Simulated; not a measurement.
A series of calculations on GaN2H6OBr

## 1. Relaxation

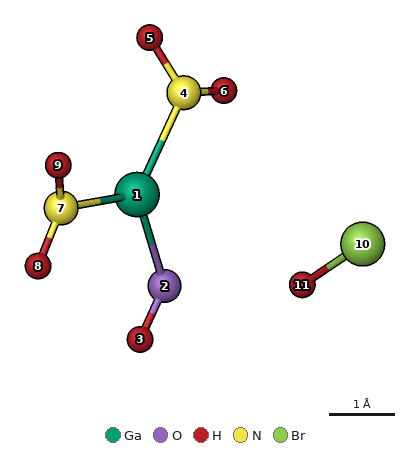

Starting structure of GaN2H6OBr. A ball-and-stick model, seen at a tilt.

The run was meant to prepare an end point of a later path (reaction) calculation, from a guessed geometry; whether the relaxed structure still is that end point isn't judged here.

Method: RKS PBE0-D4/def2-SVP.

Input
```yaml
crystal:
  periodic: [false, false, false]
  atoms:
    - { symbol: Ga, position_ang: [-0.117227, -0.118802, -0.085341] }
    - { symbol: O, position_ang: [-0.130257, -0.20378, 1.710969] }
    - { symbol: H, position_ang: [-0.998393, -0.355154, 2.097205] }
    - { symbol: "N", position_ang: [1.472824, 0.222458, -0.870763] }
    - { symbol: H, position_ang: [1.721123, -0.223974, -1.745995] }
    - { symbol: H, position_ang: [2.287606, 0.363326, -0.286018] }
    - { symbol: "N", position_ang: [-1.645246, -0.459925, -0.995324] }
    - { symbol: H, position_ang: [-2.537334, -0.599185, -0.538305] }
    - { symbol: H, position_ang: [-1.768841, -0.142657, -1.948666] }
    - { symbol: Br, position_ang: [0.550079, 3.17585, 1.26514] }
    - { symbol: H, position_ang: [0.437366, 1.893843, 2.037897] }
basis:
  gaussian: { orbitals: def2-SVP }
hamiltonian:
  xc: pbe0
  dispersion: d4
relax:
  f_tol: 0.03
  max_steps: 50
```

Run as
```bash
dft run input.yaml --threads 4 --pin off --max-ram 5120MiB --backend cpu --events-out ev --progress --plain --runs-dir out
```

**Where does the relaxation end?**

The atom that moves furthest after the best rigid fit is H11 (1.49 Å). By element the largest moves are H 1.49 Å, Br 0.99 Å, Ga 0.85 Å, N 0.70 Å, O 0.16 Å. Near-neighbour distances that change, for instance: Br10–H11 1.501 → 3.031 Å, Ga1–Br10 3.623 → 2.339 Å, O2–H11 2.198 → 0.968 Å, Ga1–O2 1.798 → 2.117 Å. New bonds form, among them: Ga1–Br10 (3.62 → 2.34 Å), O2–H11 (2.20 → 0.97 Å). Bonds break, among them: Br10–H11 (1.50 → 3.03 Å). Bond angles that change, for instance: O2–Ga1–N7 119.1° → 82.9°, Ga1–O2–H3 114.5° → 83.7°, O2–Ga1–N4 116.7° → 107.2°. After 34 accepted moves (37 points after the start) the energy has fallen by 139.4 kJ/mol. Largest force component: 1.2 eV/Å at the start, 0.027 eV/Å at the end. The line search rejected the trial steps at points 6, 21, 28 of the run, counted from 0. The forces were under the threshold at step 33 (counted from 0), but the run went on from there.

History of the run:

```json
{"step": "0", "E − E(0), kJ/mol": "0.00", "largest force component, eV/Å": "1.1727", "note": ""}
{"step": "1", "E − E(0), kJ/mol": "-11.86", "largest force component, eV/Å": "0.3454", "note": ""}
{"step": "2", "E − E(0), kJ/mol": "-16.96", "largest force component, eV/Å": "0.3709", "note": ""}
{"step": "3", "E − E(0), kJ/mol": "-19.57", "largest force component, eV/Å": "0.2361", "note": ""}
{"step": "4", "E − E(0), kJ/mol": "-20.40", "largest force component, eV/Å": "0.1059", "note": ""}
{"step": "5", "E − E(0), kJ/mol": "-20.93", "largest force component, eV/Å": "0.2968", "note": ""}
{"step": "6", "E − E(0), kJ/mol": "-20.58", "largest force component, eV/Å": "0.7298", "note": "rejected"}
{"step": "7", "E − E(0), kJ/mol": "-22.33", "largest force component, eV/Å": "0.1670", "note": ""}
{"step": "8", "E − E(0), kJ/mol": "-23.39", "largest force component, eV/Å": "0.1684", "note": ""}
{"step": "9", "E − E(0), kJ/mol": "-23.87", "largest force component, eV/Å": "0.2214", "note": ""}
{"step": "10", "E − E(0), kJ/mol": "-24.23", "largest force component, eV/Å": "0.2045", "note": ""}
{"step": "11", "E − E(0), kJ/mol": "-24.49", "largest force component, eV/Å": "0.2359", "note": ""}
{"step": "13", "E − E(0), kJ/mol": "-25.66", "largest force component, eV/Å": "0.2620", "note": ""}
{"step": "14", "E − E(0), kJ/mol": "-27.50", "largest force component, eV/Å": "0.3248", "note": ""}
{"step": "16", "E − E(0), kJ/mol": "-47.19", "largest force component, eV/Å": "1.2648", "note": ""}
{"step": "17", "E − E(0), kJ/mol": "-68.61", "largest force component, eV/Å": "4.4504", "note": ""}
{"step": "19", "E − E(0), kJ/mol": "-121.17", "largest force component, eV/Å": "1.1026", "note": ""}
{"step": "20", "E − E(0), kJ/mol": "-129.64", "largest force component, eV/Å": "0.4122", "note": ""}
{"step": "21", "E − E(0), kJ/mol": "-127.68", "largest force component, eV/Å": "1.2098", "note": "rejected"}
{"step": "23", "E − E(0), kJ/mol": "-134.01", "largest force component, eV/Å": "0.2644", "note": ""}
{"step": "24", "E − E(0), kJ/mol": "-135.74", "largest force component, eV/Å": "0.2777", "note": ""}
{"step": "26", "E − E(0), kJ/mol": "-138.15", "largest force component, eV/Å": "0.3064", "note": ""}
{"step": "27", "E − E(0), kJ/mol": "-138.44", "largest force component, eV/Å": "0.3003", "note": ""}
{"step": "28", "E − E(0), kJ/mol": "-137.07", "largest force component, eV/Å": "0.4346", "note": "rejected"}
{"step": "30", "E − E(0), kJ/mol": "-139.07", "largest force component, eV/Å": "0.0885", "note": ""}
{"step": "31", "E − E(0), kJ/mol": "-139.20", "largest force component, eV/Å": "0.1139", "note": ""}
{"step": "33", "E − E(0), kJ/mol": "-139.36", "largest force component, eV/Å": "0.0286", "note": ""}
{"step": "34", "E − E(0), kJ/mol": "-139.39", "largest force component, eV/Å": "0.1010", "note": ""}
{"step": "36", "E − E(0), kJ/mol": "-139.42", "largest force component, eV/Å": "0.0134", "note": ""}
{"step": "37", "E − E(0), kJ/mol": "-139.43", "largest force component, eV/Å": "0.0273", "note": ""}
```

Final geometry:

```xyz
11

Ga    0.1443    0.6905   -0.1432
O    -0.0965   -0.0845    1.8123
H    -0.9787   -0.3761    1.4710
N     1.6819   -0.0310   -0.8252
H     1.6516   -0.2912   -1.8073
H     2.5406    0.4849   -0.6569
N    -1.5361   -0.0947   -0.4098
H    -2.2868    0.5495   -0.6472
H    -1.5824   -0.8786   -1.0567
Br    0.0051    2.9421    0.4754
H    -0.2713    0.6411    2.4283
```

After the run, drawn alike:

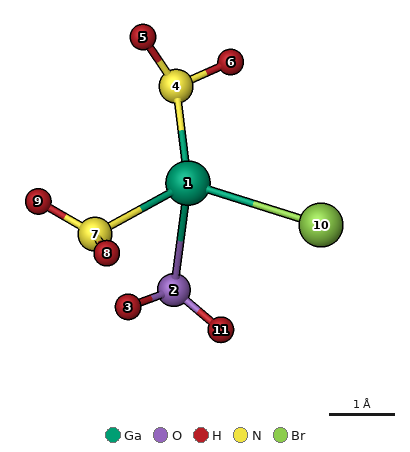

## 2. Relaxation

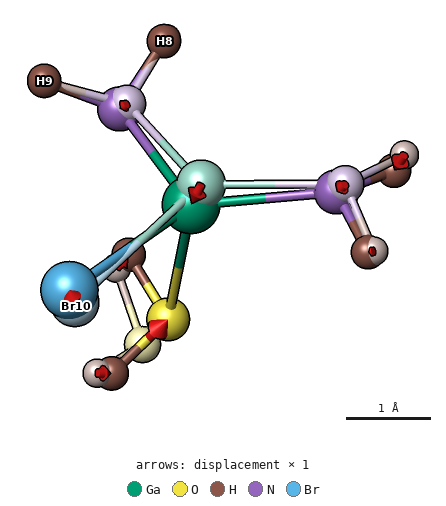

A relaxation of GaN₂H₆OBr. The starting structure is drawn faded, the final one solid; red arrows show the displacements, at their true length. The two geometries are superimposed by the best rigid fit.

The picture is a ball-and-stick view, seen at a tilt.

The run was meant to prepare an end point of a later path (reaction) calculation, from a guessed geometry; whether the relaxed structure still is that end point isn't judged here.

Computed with RKS PBE0-D4/def2-SVP. Settings: no spin polarisation; force threshold 0.03 eV/Å; at most 50 steps.

Which element moves most?

Oxygen: up to 0.58 Å, against 0.30 Å for gallium.

What did the optimiser do to the structure, and how much energy did it gain?

After 10 geometry steps the energy has fallen by 9.71 kcal/mol. The largest force component goes from 0.99 to 0.016 eV/Å. The O atom moves most after the best rigid fit: 0.58 Å. By element the largest moves are O 0.58 Å, Ga 0.30 Å, H 0.30 Å, Br 0.23 Å, N 0.19 Å. Near-neighbour distances that change, for instance: Ga–O 2.974 → 2.150 Å, Ga–H 2.642 → 2.245 Å, Br–Ga 2.392 → 2.326 Å, Ga–N 1.827 → 1.878 Å. New bonds form, among them: Ga–O (2.97 → 2.15 Å). Among the angles between lasting bonds that change: N–Ga–N 131.2° → 124.3°, H–O–H 101.5° → 106.6°, N–Ga–Br 110.6° → 113.4°. Cost: 33 s on 4 threads of Arm Neoverse V2, on a shared host, peak memory 0.41 GiB.

## 3. Path

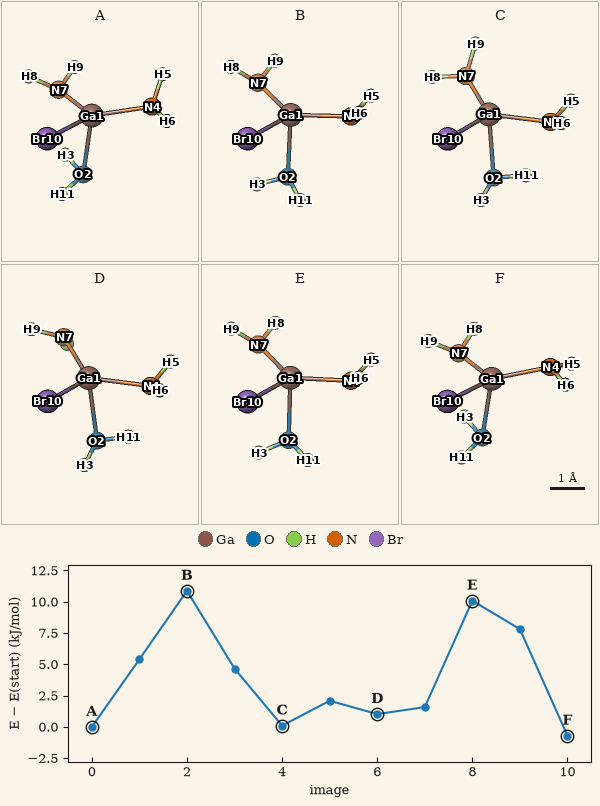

A search for the minimum-energy path of GaN2H6OBr by the nudged elastic band. Images are numbered from 0 (start) to 10 (end). Frames A to F are images 0, 2, 4, 6, 8, 10. The picture is a ball-and-stick view, seen at a tilt.

Theory: RKS PBE0-D4/def2-SVP. Set-up: 9 movable images; climbing image; force threshold 0.05 eV/Å; iteration limit 60; starting path through a guess of the saddle point.

### Describe the mechanism and the energy profile.

Forward barrier 10.9 kJ/mol, backward barrier 11.6 kJ/mol, with image 2 at the top; the reaction energy is −0.7 kJ/mol. The profile has 3 maxima (images 2, 5, 8) with a dip at image 4, 6 (+0.1 kJ/mol, +1.0 kJ/mol), so the process runs in steps. The path has more than one stage, and so few images may leave a stage unresolved. No bond forms or breaks between the ends. Among the angles between lasting bonds that change up to the highest image: Ga1–O2–H3 83.7° → 108.8°, O2–Ga1–N7 82.9° → 96.2°. The band converged in 46 iterations. The largest component of the band force went from 63 to 0.039 eV/Å. The climbing image converged on the top of the path. Its vibrational analysis gives one imaginary mode (150i cm⁻¹), as a transition state must have.

The run took 18 min on 4 threads of Arm Neoverse V2 (shared host), peak memory 0.42 GiB.
